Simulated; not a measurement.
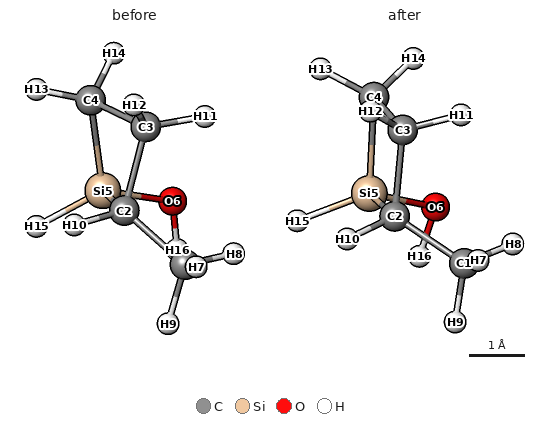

The structure of C4H10OSi before (left) and after (right) a relaxation, at one scale.

A ball-and-stick model, seen from a free direction.

The run prepares the start of a later molecular dynamics calculation, from a guessed geometry.

Computed with an electronic-structure code, RKS BLYP/STO-3G.

Input file:
```yaml
crystal:
  periodic: [false, false, false]
  atoms:
    - { symbol: C, position_ang: [0.6126, 0.1383, 1.8258] }
    - { symbol: C, position_ang: [0.706, 0.221, 0.3076] }
    - { symbol: C, position_ang: [0.5316, -1.1454, -0.459] }
    - { symbol: C, position_ang: [0.0061, -0.5349, -1.7448] }
    - { symbol: Si, position_ang: [-0.7976, 0.8208, -0.7002] }
    - { symbol: O, position_ang: [-2.2723, 0.5427, 0.0008] }
    - { symbol: H, position_ang: [1.4587, -0.3086, 2.2685] }
    - { symbol: H, position_ang: [-0.2895, -0.3496, 2.1268] }
    - { symbol: H, position_ang: [0.5138, 1.2111, 2.2748] }
    - { symbol: H, position_ang: [1.6109, 0.7763, 0.0286] }
    - { symbol: H, position_ang: [-0.0984, -1.8747, 0.0828] }
    - { symbol: H, position_ang: [1.5368, -1.6552, -0.5992] }
    - { symbol: H, position_ang: [0.6179, -0.1543, -2.4813] }
    - { symbol: H, position_ang: [-0.8082, -1.1852, -2.2323] }
    - { symbol: H, position_ang: [-0.6951, 2.1952, -1.197] }
    - { symbol: H, position_ang: [-2.6563, 1.2797, 0.5424] }
basis:
  gaussian: { orbitals: STO-3G }
hamiltonian:
  xc: blyp
relax:
  f_tol: 0.02
  max_steps: 40
```

Launched with:
```bash
dft run input.yaml --threads 1 --pin off --max-ram 2048MiB --backend cpu --events-out ev --progress --plain --runs-dir out
```

Describe what moved and what it gained.

H12 moves most after the best rigid fit: 0.62 Å. Largest moves by element: H 0.62 Å, C 0.31 Å, O 0.24 Å, Si 0.08 Å. Among the contacts that change: C3–C4 1.517 → 1.600 Å, C4–H13 1.030 → 1.107 Å, Si5–O6 1.656 → 1.732 Å, C1–H9 1.167 → 1.110 Å. Bond angles that change, for instance: Si5–O6–H16 116.8° → 102.9°, C3–C4–H13 123.3° → 112.4°, C4–C3–H11 118.9° → 111.1°. After 11 geometry steps the energy has fallen by 28.6 kcal/mol. Largest force component: 7.2 eV/Å at the start, 0.015 eV/Å at the end.

Limits of the set-up: STO-3G is a minimal basis, so the numbers are rough.

Cost: the BLYP/STO-3G relaxation behind this (16 atoms in its input) took 50 s of wall time on one thread of Arm Neoverse V1, with a peak memory of 0.13 GiB. The host was shared with other jobs. The program was a development build.
